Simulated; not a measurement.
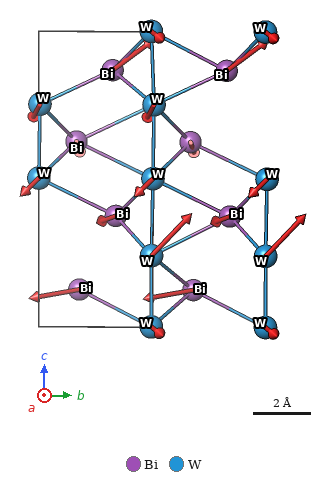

This is a relaxation of crystalline BiW (a generated structure, set up in P1) (coarse preliminary run). The starting structure is drawn; red arrows show the displacements (the part carried along by the change of the cell is left out), magnified 20 times.

The picture is a ball-and-stick view of the cell of the calculation, reduced to other axes, repeated 1 × 2 × 1 with one cell outlined, seen along the a axis. Lengths and directions refer to the drawn axes.

The calculation used DFT PBE, scalar-relativistic, plane waves, PAW.

Input
```yaml
crystal:
  lattice:
    - [4.68448693, 0.0052317295, -0.0674243963]
    - [-2.3377126543, 4.0065238189, 0.1106472371]
    - [-0.1491966841, 0.1965783344, 10.4938900876]
  atoms:
    - { symbol: Bi, position: [0.3516990221, 0.6854933798, 0.1305091106] }
    - { symbol: Bi, position: [0.3240925878, 0.653146046, 0.6235489296] }
    - { symbol: Bi, position: [0.6690138631, 0.3164493674, 0.3724846118] }
    - { symbol: Bi, position: [0.6444146145, 0.3299210952, 0.8734595867] }
    - { symbol: W, position: [0.0123101318, 0.0075982011, -0.0013996421] }
    - { symbol: W, position: [-0.0014762173, -0.0061799971, 0.496884583] }
    - { symbol: W, position: [-0.0110065011, -0.0083379626, 0.2469911945] }
    - { symbol: W, position: [0.010952499, 0.0219098703, 0.7575216259] }
basis:
  ecutwfc: 420
kpoints:
  mp_grid: { grid: [6, 6, 2] }
hamiltonian:
  xc: pbe
scf:
  occupations: { method: gaussian, width: 0.2 }
  lower_state_search: "off"
output:
  forces: true
  stress: true
  eigenvalues: true
relax:
  adjacent_minimum: "off"
  f_tol: 0.025
  max_steps: 60
  cell: { stress_tol: 0.25 }
```

Launched with:
```bash
dft run input.yaml --threads 1 --pin off --max-ram 2560MiB --backend cpu --events-out ev --progress --plain --runs-dir out
```

> What did the optimiser do to the structure, and how much energy did it gain?

Over 6 accepted moves (9 points after the start) the energy falls by 0.404 eV per cell of the calculation. The largest force component goes from 0.99 to 0.0035 eV/Å. The pressure goes from −2.73 to 0.00 GPa. The line search rejected the trial steps at points 2, 7 of the run. At 1 point the geometry stayed and the basis and grid were re-selected for the new cell (energy shift of 1.5 meV per cell of the calculation at most each time). The atom that moves furthest relative to the cell is W8 (0.11 Å roughly along [0 2 1]). Largest moves by element: W 0.11 Å, Bi 0.10 Å. The volume changes by −2.9 %, with a 4.640 → 4.637 Å (−0.1 %), b 4.648 → 4.620 Å (−0.6 %), c 10.497 → 10.293 Å (−1.9 %), α 89.0° → 90.0°, β 87.3° → 90.0°, γ 60.6° → 60.1°. Near-neighbour distances that change, for instance: Bi2–W8 3.113 → 2.941 Å, W6–W8 2.743 → 2.576 Å, Bi4–W8 2.832 → 2.991 Å, Bi3–W6 2.891 → 3.024 Å. Among the angles between lasting bonds that change: W5–Bi4–W8 120.8° → 127.4°, W8–Bi2–W8 96.8° → 102.0°, W8–Bi4–W8 105.9° → 101.1°. The space group (tolerance 0.01 Å) goes from P1 (No. 1) to Cmc2_1 (No. 36). Cost: 9.5 min on 1 thread of Arm Neoverse V1 (shared host), peak memory 0.67 GiB.
